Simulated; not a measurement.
# 2H-MoSSe monolayer in a perpendicular field

Aim: how the 2H-MoSSe monolayer screens a field along its normal, and what the field does to its bands. A positive field points along +c.

Method: plane-wave DFT, PBE-D3(BJ), built-in PAW (set soft_1); PAW set soft_1.

## Step 1: The starting structure

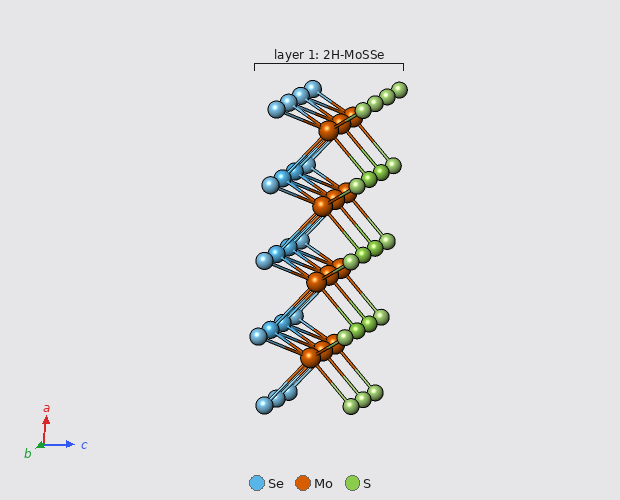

The starting structure, seen from the side, with the c axis across the page (selenium blue, molybdenum orange, sulfur green). 3×2×1 cells are drawn. Some periodic images of atoms are drawn too.

The cell holds 3 atoms: 1 Se, 1 Mo and 1 S. Its edges and angles: a = 3.250 Å, b = 3.250 Å, c = 37.793 Å, α = 90.0°, β = 90.0°, γ = 120.0°. Vacuum lies along c.

## Step 2: Relaxing the slab

The starting cell is a guess, so the in-plane lattice and the atoms are relaxed first, with the slab cut off from its images along the normal.

Contents of input.yaml:

```yaml
crystal:
  lattice:
    - [3.25, 0.0, 0.0]
    - [-1.625, 2.8145825623, 0.0]
    - [0.0, 0.0, 37.7930713787]
  atoms:
    - { symbol: Se, position: [0.3333333333, 0.6666666667, 0.4551098752] }
    - { symbol: Mo, position: [0.0, 0.0, 0.5029605897] }
    - { symbol: S, position: [0.3333333333, 0.6666666667, 0.5448901248] }
  periodic: [true, true, false]
kpoints:
  mp_grid: { grid: [12, 12, 1] }
hamiltonian:
  xc: pbe
  dispersion: d3bj
  pseudopotentials: { kind: paw, paw: { folder: soft_1 } }
scf:
  occupations: { method: fermi_dirac, width: 0.05 }
  convergence: { dr2_threshold: 1.0e-09 }
relax:
  f_tol: 0.004
  max_steps: 90
  cell: {}
output:
  write_potential: true
  write_density: true
  volumetric_format: npy
```

The run is started by

```sh
> dft run input.yaml --threads 2 --pin off --max-ram 3072MiB --backend cpu --events-out ev --progress --plain --runs-dir out
```

Numbers of over 12 decimals in the logs are rounded to 6 here.

Output:

```text
Warning: relax.cell: scf.convergence.dr2_threshold = 1e-9 eV is looser than the 1.67247982531e-10 eV advised for a relaxation that steers and ends on the stress (1e-10 eV for each atom of the cell: 3, times the square of relax.cell.stress_2d_tol = 0.05 N/m over 13.4 Å (the atoms' height at the walk's start and 5 Å past either face), 3.733e-2 GPa, over a crystal's default 0.05). What an SCF threshold leaves in a stress goes as its square root, and in the free energy as the threshold itself, and one threshold admits the most on a small cell: [figures from the program's tests cut] Set scf.convergence.dr2_threshold to 1.67247982531e-10 eV or tighter. [rest of the remark cut]
Engine: dft, x86_64-unknown-linux-gnu
Pseudopotentials: kind: paw
Pseudopotential: Se, paw, valence charge 16, recommended cutoff 420 eV (normal), soft_1/Se.paw
Pseudopotential: Mo, paw, valence charge 14, recommended cutoff 420 eV (normal), soft_1/Mo.paw
Pseudopotential: S, paw, valence charge 6, recommended cutoff 420 eV (normal), soft_1/S.paw
Functional definition: PBE
  parameter kappa = 0.804
  parameter beta = 0.066725
  exchange = pbe_x(kappa = kappa, mu = beta*pi^2/3)
  correlation = pbe_c(beta = beta)
Crystal: 3 atoms, lattice volume = 345.708 Å³
Basis set: ecut = 420 eV, 6895 PW (Γ), exchange–correlation on 48×48×512 points (8 copies of the dense FFT grid, shifted against one another)
Bands: 22, of which v1, the nominal top of the filled ones, is band 18 counted from 1 (17 counted from 0)
Symmetry: 6 space group operations
Space group: P3m1 (ITA 156), of the structure as read, at distance tolerance 7.0e-5 Å
k-points: 19 of 144 (time reversal used)
Non-local potential: Se, projectors of the file, l = 0: 2, l = 1: 2, l = 2: 3, l = 3: 1
Non-local potential: Mo, projectors of the file, l = 0: 3, l = 1: 2, l = 2: 2, l = 3: 1
Non-local potential: S, projectors of the file, l = 0: 2, l = 1: 2, l = 2: 1
PAW form: soft (Blöchl's): semilocal exchange-correlation on the pseudo side does not see the compensation charge
PAW one-centre angular grid: Se, 590 points (default); XC on 64 Gauss nodes
PAW one-centre angular grid: Mo, 590 points (default); XC on 64 Gauss nodes
PAW one-centre angular grid: S, 110 points (default); XC on 64 Gauss nodes
Initial density: superposition of atomic densities (neutral atoms: chi_scale 0, normalization atom)
Initial wavefunctions: pseudopotential atomic-orbital guess
Functional: x = pbe(κ = 0.804, μ = 0.219515), c = pbe(β = 0.066725)
SCF iter   1: F=—  HF=-11331.768029 eV  |F-HF|=—  |Δ(HF+E_count)|=         —  Δρ=3.35e-2  dr2=6.53e0  ethr=3.10e-3  ⟨swp⟩=17.0  Hψ=3760  notcnv=0
preconditioner: auto → Resta (q_TF=auto, 1.871 Å⁻¹)  ε∞=2.0  [insulator: Δε(μ)=1.384 eV  Ē_g=8.319 eV  σ=0.050 eV  W_gap=1.00  n_scr=22 (ndim 8)  ℏωp=8.5 eV  f_vac=0.801  D(μ)=0.00/eV (n_scr^D=0)  ε∞_Penn≈2.0  vacuum switching on, ρ_ref=5.0e-3 e/Å³]
SCF iter   2: F=—  HF=-11331.875128 eV  |F-HF|=—  |Δ(HF+E_count)|=   1.07e-1  Δρ=3.41e-2  dr2=1.33e1  ethr=3.10e-3  ⟨swp⟩=4.9  Hψ=1397  notcnv=0
SCF iter   3: F=—  HF=-11330.449313 eV  |F-HF|=—  |Δ(HF+E_count)|=    1.43e0  Δρ=9.09e-3  dr2=2.59e-1  ethr=3.10e-3  ⟨swp⟩=4.5  Hψ=1079  notcnv=0
SCF iter   4: F=—  HF=-11330.420585 eV  |F-HF|=—  |Δ(HF+E_count)|=   2.87e-2  Δρ=4.19e-3  dr2=3.20e-1  ethr=7.20e-4  ⟨swp⟩=3.9  Hψ=1004  notcnv=0
SCF iter   5: F=—  HF=-11330.402531 eV  |F-HF|=—  |Δ(HF+E_count)|=   1.81e-2  Δρ=2.58e-3  dr2=7.62e-2  ethr=7.20e-4  ⟨swp⟩=2.7  Hψ=605  notcnv=0
SCF iter   6: F=—  HF=-11330.395677 eV  |F-HF|=—  |Δ(HF+E_count)|=   6.85e-3  Δρ=8.57e-4  dr2=4.21e-3  ethr=2.12e-4  ⟨swp⟩=2.5  Hψ=649  notcnv=0
SCF iter   7: F=—  HF=-11330.396064 eV  |F-HF|=—  |Δ(HF+E_count)|=   3.87e-4  Δρ=3.45e-4  dr2=4.88e-4  ethr=1.17e-5  ⟨swp⟩=3.1  Hψ=846  notcnv=0
SCF iter   8: F=—  HF=-11330.395970 eV  |F-HF|=—  |Δ(HF+E_count)|=   9.41e-5  Δρ=1.21e-4  dr2=7.55e-5  ethr=1.36e-6  ⟨swp⟩=3.4  Hψ=872  notcnv=0
SCF iter   9: F=—  HF=-11330.395947 eV  |F-HF|=—  |Δ(HF+E_count)|=   2.34e-5  Δρ=4.89e-5  dr2=1.36e-5  ethr=2.10e-7  ⟨swp⟩=2.3  Hψ=683  notcnv=0
SCF iter  10: F=—  HF=-11330.395943 eV  |F-HF|=—  |Δ(HF+E_count)|=   3.86e-6  Δρ=1.72e-5  dr2=1.49e-6  ethr=3.78e-8  ⟨swp⟩=2.6  Hψ=673  notcnv=0
SCF iter  11: F=—  HF=-11330.395941 eV  |F-HF|=—  |Δ(HF+E_count)|=   1.94e-6  Δρ=1.84e-6  dr2=1.38e-8  ethr=4.14e-9  ⟨swp⟩=3.5  Hψ=900  notcnv=0
SCF iter  12: F=-11330.395941 eV  HF=-11330.395941 eV  |F-HF|=1.67e-9  |Δ(HF+E_count)|=   9.15e-9  Δρ=4.88e-7  dr2=9.61e-10  ethr=2.78e-12  ⟨swp⟩=12.1  Hψ=4079  notcnv=0
SCF 1 converged in 12 iterations: F = -11330.395941 eV  dr2 = 9.61e-10
  greatest PAW one-centre occupation: 1.000 electrons in one spin orbital (limit 2), on the Se atom at site 0 (counted from 0), in its partial waves of l = 2
relax step   1: F+E_penalty+E_count = -11330.39594095 eV  Δ(F+E_penalty+E_count) = +0.000e0 eV  max|allowed force component| = 1.536e0 eV/Å  Δτ_max = 0.0000 Å  P = -4.015 N/m  Ω = 345.708 Å³  fix = [c, alpha, beta]  reactions: c +0.000 N/m  (12 SCF iters, accepted)
Crystal: 3 atoms, lattice volume = 343.541 Å³
Basis set: ecut = 420 eV, 6859 PW (Γ), exchange–correlation on 48×48×512 points (8 copies of the dense FFT grid, shifted against one another)
Initial density: handed on by an earlier stage of this run
Initial wavefunctions: those handed on with the density
iter 1 solved again at ethr=4.71e-4 eV; its pass at ethr=3.10e-3 eV (dr2=1.69e-1 eV) is discarded
SCF iter   1: F=—  HF=-11330.371996 eV  |F-HF|=—  |Δ(HF+E_count)|=         —  Δρ=5.90e-3  dr2=1.71e-1  ethr=4.71e-4  ⟨swp⟩=2.1  Hψ=3723  notcnv=0
preconditioner: auto → Resta (q_TF=auto, 1.873 Å⁻¹)  ε∞=2.1  [insulator: Δε(μ)=1.110 eV  Ē_g=8.121 eV  σ=0.050 eV  W_gap=1.00  n_scr=22 (ndim 8)  ℏωp=8.5 eV  f_vac=0.817  D(μ)=0.00/eV (n_scr^D=0)  ε∞_Penn≈2.1  vacuum switching on, ρ_ref=4.8e-3 e/Å³]
SCF iter   2: F=—  HF=-11330.369132 eV  |F-HF|=—  |Δ(HF+E_count)|=   2.86e-3  Δρ=4.48e-3  dr2=1.74e-1  ethr=4.71e-4  ⟨swp⟩=4.4  Hψ=942  notcnv=0
SCF iter   3: F=—  HF=-11330.345667 eV  |F-HF|=—  |Δ(HF+E_count)|=   2.35e-2  Δρ=2.00e-3  dr2=1.24e-2  ethr=4.71e-4  ⟨swp⟩=3.6  Hψ=776  notcnv=0
SCF iter   4: F=—  HF=-11330.345514 eV  |F-HF|=—  |Δ(HF+E_count)|=   1.53e-4  Δρ=7.95e-4  dr2=1.09e-2  ethr=3.44e-5  ⟨swp⟩=3.6  Hψ=1001  notcnv=0
SCF iter   5: F=—  HF=-11330.344546 eV  |F-HF|=—  |Δ(HF+E_count)|=   9.68e-4  Δρ=3.45e-4  dr2=4.40e-4  ethr=3.04e-5  ⟨swp⟩=2.4  Hψ=557  notcnv=0
SCF iter   6: F=—  HF=-11330.344578 eV  |F-HF|=—  |Δ(HF+E_count)|=   3.22e-5  Δρ=1.50e-4  dr2=5.63e-5  ethr=1.22e-6  ⟨swp⟩=3.5  Hψ=843  notcnv=0
[...]
SCF iter   2: F=—  HF=-11330.536297 eV  |F-HF|=—  |Δ(HF+E_count)|=   1.37e-3  Δρ=2.76e-3  dr2=8.70e-2  ethr=1.86e-4  ⟨swp⟩=4.6  Hψ=927  notcnv=0
SCF iter   3: F=—  HF=-11330.526598 eV  |F-HF|=—  |Δ(HF+E_count)|=   9.70e-3  Δρ=1.39e-3  dr2=8.01e-3  ethr=1.86e-4  ⟨swp⟩=3.3  Hψ=651  notcnv=0
SCF iter   4: F=—  HF=-11330.527157 eV  |F-HF|=—  |Δ(HF+E_count)|=   5.59e-4  Δρ=8.37e-4  dr2=1.05e-2  ethr=2.22e-5  ⟨swp⟩=3.2  Hψ=940  notcnv=0
SCF iter   5: F=—  HF=-11330.526256 eV  |F-HF|=—  |Δ(HF+E_count)|=   9.01e-4  Δρ=3.19e-4  dr2=3.23e-4  ethr=2.22e-5  ⟨swp⟩=2.1  Hψ=530  notcnv=0
SCF iter   6: F=—  HF=-11330.526254 eV  |F-HF|=—  |Δ(HF+E_count)|=   1.72e-6  Δρ=1.21e-4  dr2=1.29e-4  ethr=8.97e-7  ⟨swp⟩=3.4  Hψ=880  notcnv=0
SCF iter   7: F=—  HF=-11330.526240 eV  |F-HF|=—  |Δ(HF+E_count)|=   1.37e-5  Δρ=2.84e-5  dr2=5.37e-6  ethr=3.58e-7  ⟨swp⟩=2.8  Hψ=730  notcnv=0
SCF iter   8: F=—  HF=-11330.526245 eV  |F-HF|=—  |Δ(HF+E_count)|=   4.69e-6  Δρ=6.20e-6  dr2=1.83e-7  ethr=1.49e-8  ⟨swp⟩=2.8  Hψ=740  notcnv=0
SCF iter   9: F=—  HF=-11330.526244 eV  |F-HF|=—  |Δ(HF+E_count)|=   1.47e-6  Δρ=1.55e-6  dr2=1.30e-8  ethr=5.08e-10  ⟨swp⟩=3.5  Hψ=845  notcnv=0
SCF iter  10: F=—  HF=-11330.526244 eV  |F-HF|=—  |Δ(HF+E_count)|=   3.83e-8  Δρ=3.73e-7  dr2=1.02e-9  ethr=2.78e-12  ⟨swp⟩=12.0  Hψ=4094  notcnv=0
SCF iter  11: F=-11330.526244 eV  HF=-11330.526244 eV  |F-HF|=4.29e-10  |Δ(HF+E_count)|=   2.31e-9  Δρ=1.31e-7  dr2=1.52e-10  ethr=2.78e-12  ⟨swp⟩=11.3  Hψ=2840  notcnv=0
SCF 3 converged in 11 iterations: F = -11330.526244 eV  dr2 = 1.52e-10
relax step   3: F+E_penalty+E_count = -11330.52624360 eV  Δ(F+E_penalty+E_count) = -1.303e-1 eV  max|allowed force component| = 2.611e-1 eV/Å  Δτ_max = 0.0697 Å  P = -0.613 N/m  Ω = 339.388 Å³  energy of the carried Pulay correction = +1.492e-4 eV  fix = [c, alpha, beta]  reactions: c +0.000 N/m  (11 SCF iters, accepted)
[...]
relax step   4: F+E_penalty+E_count = -11330.52952131 eV  Δ(F+E_penalty+E_count) = -3.278e-3 eV  max|allowed force component| = 4.649e-2 eV/Å  Δτ_max = 0.0156 Å  P = +0.086 N/m  Ω = 338.681 Å³  energy of the carried Pulay correction = +1.661e-4 eV  fix = [c, alpha, beta]  reactions: c +0.000 N/m  (9 SCF iters, accepted)
[...]
relax step   5: F+E_penalty+E_count = -11330.52959997 eV  Δ(F+E_penalty+E_count) = -7.866e-5 eV  max|allowed force component| = 5.356e-3 eV/Å  Δτ_max = 0.0025 Å  P = -0.012 N/m  Ω = 338.760 Å³  energy of the carried Pulay correction = +1.642e-4 eV  fix = [c, alpha, beta]  reactions: c +0.000 N/m  (7 SCF iters, accepted)
[...]
relax step   6: F+E_penalty+E_count = -11330.52960155 eV  Δ(F+E_penalty+E_count) = -1.577e-6 eV  max|allowed force component| = 1.495e-4 eV/Å  Δτ_max = 0.0003 Å  P = -0.000 N/m  Ω = 338.747 Å³  energy of the carried Pulay correction = +1.645e-4 eV  fix = [c, alpha, beta]  reactions: c +0.000 N/m  (6 SCF iters, accepted)
Initial wavefunctions: pseudopotential atomic-orbital guess (no wavefunctions were taken with the density)
iter 1 solved again at ethr=2.97e-7 eV; its pass at ethr=3.10e-3 eV (dr2=1.07e-4 eV) is discarded
SCF iter   1: F=—  HF=-11330.529399 eV  |F-HF|=—  |Δ(HF+E_count)|=         —  Δρ=1.17e-5  dr2=8.53e-8  ethr=2.97e-7  ⟨swp⟩=6.6  Hψ=5758  notcnv=0
eigensolver tolerance schedule: the retry pair's looser diagonalisation over-reported the residual by 1252.97 of it (diagonalisation noise at 0.14 of the residual, at the tolerance the schedule requests for it); recorded, not acted on — ethr = c·dr2/N_el stays at c = 1.0e-1
SCF iter   2: F=—  HF=-11330.529412 eV  |F-HF|=—  |Δ(HF+E_count)|=   1.33e-5  Δρ=5.73e-6  dr2=2.45e-8  ethr=2.37e-10  ⟨swp⟩=5.1  Hψ=1287  notcnv=0
SCF iter   3: F=—  HF=-11330.529412 eV  |F-HF|=—  |Δ(HF+E_count)|=   2.50e-8  Δρ=2.31e-6  dr2=3.74e-8  ethr=6.82e-11  ⟨swp⟩=3.0  Hψ=872  notcnv=0
SCF iter   4: F=—  HF=-11330.529412 eV  |F-HF|=—  |Δ(HF+E_count)|=   2.24e-9  Δρ=1.09e-6  dr2=7.73e-9  ethr=6.82e-11  ⟨swp⟩=3.3  Hψ=685  notcnv=0
SCF iter   5: F=-11330.529412 eV  HF=-11330.529412 eV  |F-HF|=6.73e-10  |Δ(HF+E_count)|=  8.04e-10  Δρ=2.70e-7  dr2=2.25e-10  ethr=2.78e-12  ⟨swp⟩=15.0  Hψ=4008  notcnv=0
SCF 7 converged in 5 iterations: F = -11330.529412 eV  dr2 = 2.25e-10
relax step   7: F+E_penalty+E_count = -11330.52941191 eV  Δ(F+E_penalty+E_count) = +1.896e-4 eV  max|allowed force component| = 1.616e-4 eV/Å  Δτ_max = 0.0000 Å  P = +0.002 N/m  Ω = 338.747 Å³  fix = [c, alpha, beta]  reactions: c +0.000 N/m  stress off target by 1.88e-3 N/m on what of the cell is left free  SCF on the basis re-selected at this cell (its energy is not comparable with the rows above)  (5 SCF iters)
basis re-selected at this cell: Δ(F+E_penalty+E_count) = +1.896e-4 eV, ΔP = +0.002 N/m vs the last step (what re-selecting the basis moved, of the pressure what is left beyond the Pulay correction that the steps carried, after the strain that the cell walked since its last selection, with what the two solves' SCF thresholds leave and, on support functions, any second-order correction that the steps lacked; it is no m [...]
WARN: The output density's exchange-correlation potential varies sharply where the density is thin. Do not read a vacuum level from v_tot or v_xc, or from such a field of the output density. On a cell that repeats whose density bears no net charge and no dipole along the vacuum's axis use v_es (v_loc + v_h of the components); under efield.dipole_correction with no amplitude use v_es + v_field, which holds any externa [...]
SCF converged after 5 iterations
Free energy (F): -11330.529412 eV
Harris-Foulkes:  -11330.529412 eV  (|F-HF|=6.73e-10)
Internal energy: -11330.529412 eV  (E = F + TS)
E sigma→0 (E₀):  -11330.529412 eV
Fermi energy:    -4.794265 eV
--- Per-component energies (eV) ---
  E_band       = -1096.582206
  E_kinetic    = 639.389729
  E_local      = -107780.195476  (includes V_loc(G=0)·N_el)
  E_nonlocal   = -171.648531
  E_hartree    = 53483.207877
  E_xc         = -350.801526
  E_vxc        = -393.579777  (∫ρ·V_xc dr)
  E_paw        = -5950.170785  (= ΣΔE_a)
  E_vpaw       = -356.962849  (= ΣTr[D̂ρ^β])
  E_aug_tail   = -0.000321  (compensation charges beyond the density's cutoff)
  E_ewald      = 48800.689871
  E_disp       = -1.000250  (pairwise vdW)
  E_smearing   = -0.000000  (= −TS)
  E_closure    = 0.000000  (closes the sum)
  Σ components = -11330.529412   (vs F -11330.529412, Δ=0.00e0)
--- Forces (eV/Å), atoms counted from 1 ---
  atom   1  Se     0.00000000    -0.00000000    -0.00016099
  atom   2  Mo    -0.00000000     0.00000000     0.00014752
  atom   3  S      0.00000000    -0.00000000     0.00001530
  max |Σ_I F_I| component: 1.83e-6 eV/Å
--- 2D stress c σ (N/m, compression-positive) ---
        0.001884       0.000000       0.000000
        0.000000       0.001884       0.000000
        0.000000       0.000000       0.000000
  P = ½ c Tr σ = 0.0019 N/m
--- Band table (eV; the first three rows and the last of 19) ---
  k-point 0: bands = [... 14 lower, -7.6119, -6.7579, -6.7579, -5.7051, -2.7310, -2.7310, -2.3967, -2.3967]
  k-point 1: bands = [... 14 lower, -7.7965, -6.8958, -6.6985, -5.7305, -2.9159, -2.8035, -2.6504, -2.4540]
  k-point 2: bands = [... 14 lower, -7.8203, -7.1266, -6.7660, -5.9136, -3.4738, -2.9970, -2.9031, -2.1593]
  k-point 18: bands = [... 14 lower, -9.0793, -8.5583, -7.7734, -5.6177, -3.9460, -2.8067, -2.2308, -0.8730]
  the weakly bound empty levels are not read free of the cell's end (no_gap_told)
--- Relaxed structure (6 steps of the walk, 5 accepted, 1 SCFs on fresh bases) ---
  F+E_penalty+E_count = -11330.52941191 eV   max|allowed force component| = 1.616e-4 eV/Å   (the final SCF, on the basis selected at the relaxed cell)
  cell:  # Å, volume = 338.7468 Å³
    - [3.217112, 0.0, 0.0]
    - [-1.608556, 2.786101, 0.0]
    - [0.0, 0.0, 37.7930713787]
  atoms:
    - { symbol: Se, position: [0.333333, 0.666667, 0.457310] }
    - { symbol: Mo, position: [0, -3.700743415524894e-17, 0.502535] }
    - { symbol: S, position: [0.333333, 0.666667, 0.543115] }
```

The job ended after 36 s (2 threads of Intel Xeon Platinum 8559C (Emerald Rapids), shared host; peak memory 0.61 GiB; 70 s of CPU time).

Relaxation path:

| step | energy less that of the first step (eV) | largest force component (eV/Å) | volume (Å³) |
| --- | --- | --- | --- |
| 1 | 0.0000 | 1.5357 | 345.71 |
| 2 | 0.0514 | 2.5532 | 343.54 |
| 3 | -0.1303 | 0.2611 | 339.39 |
| 4 | -0.1336 | 0.0465 | 338.68 |
| 5 | -0.1337 | 0.0054 | 338.76 |
| 6 | -0.1337 | 0.0001 | 338.75 |
| 7* | -0.1335 | 0.0002 | 338.75 |

Relaxation steps marked * repeat the geometry before them on a plane-wave basis chosen anew for their cell, so energy and pressure can jump there. Relaxation step 2 was tried and not accepted.

The run keeps the 6 symmetry operations that it works with, so distortions that break them were not tested.

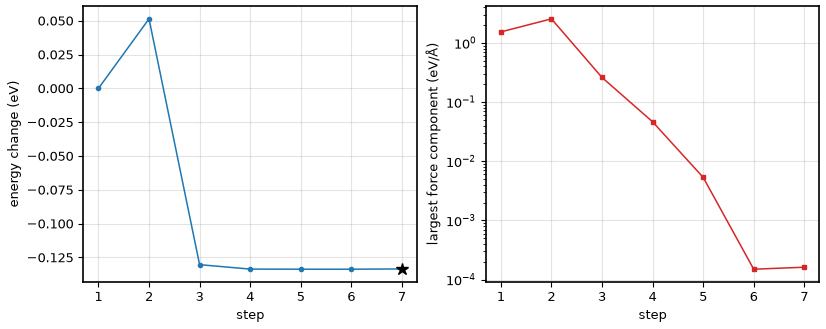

Energy and largest force along the relaxation. Stars mark steps on a basis chosen anew.

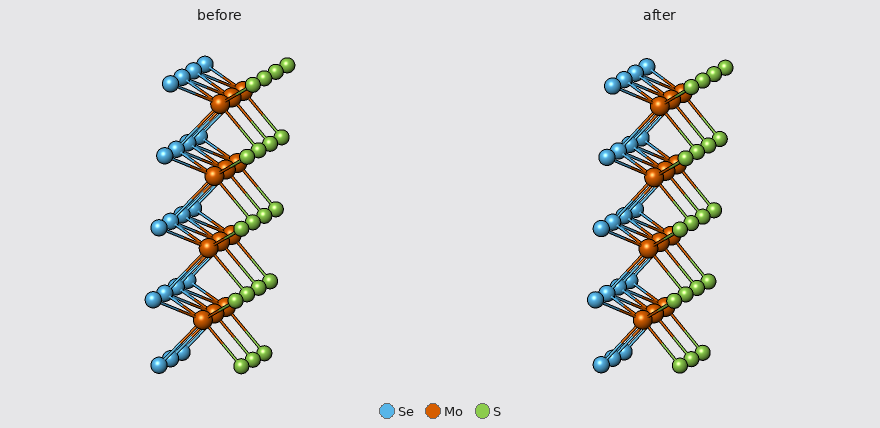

Before and after, at one scale.

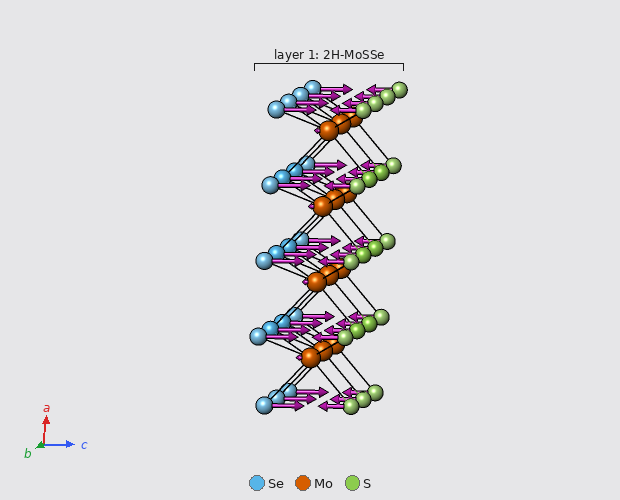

Displacements in the relaxation, exaggerated, measured against the changing cell; the longest in the cell stands for 0.08 Å. 3×2×1 cells are drawn. Some periodic images of atoms are drawn too.

| cell as run | before | after | change |
| --- | --- | --- | --- |
| a (Å) | 3.250 | 3.217 | -1.0 % |
| b (Å) | 3.250 | 3.217 | -1.0 % |

The atoms that moved most (Å, along periodic axes as changes of fractional coordinates times the final cell, across vacuum about the mean position):

| atom | dx | dy | dz | length |
| --- | --- | --- | --- | --- |
| Se1 | 0.000 | 0.000 | 0.083 | 0.083 |
| S3 | 0.000 | 0.000 | -0.067 | 0.067 |
| Mo2 | 0.000 | 0.000 | -0.016 | 0.016 |

Final coordinates:

```xyz
3
Lattice="3.2171 0.0000 0.0000 -1.6086 2.7861 0.0000 0.0000 0.0000 37.7931" Properties=species:S:1:pos:R:3
Se    0.0000    1.8574   17.2831
Mo    0.0000    0.0000   18.9924
S     0.0000    1.8574   20.5260
```

The lattice constant a goes from 3.250 to 3.217 Å.

(Continued in part 2 of 2.)

[Logs are printed without paths, hosts, clocks, repeated set-up lines and the standing remarks that a program may print on its own settings, such as how far it seeks lower states.]

[Hosts, paths, dates, database ids (printed as entryN), source tags and the programs' standing remarks are cut or masked in the printed files.]

[Maps of the electrostatic potential energy from the program leave out the sawtooth potential of an applied field or a dipole correction, so their vacuum need not be flat; planar profiles and work functions include it.]
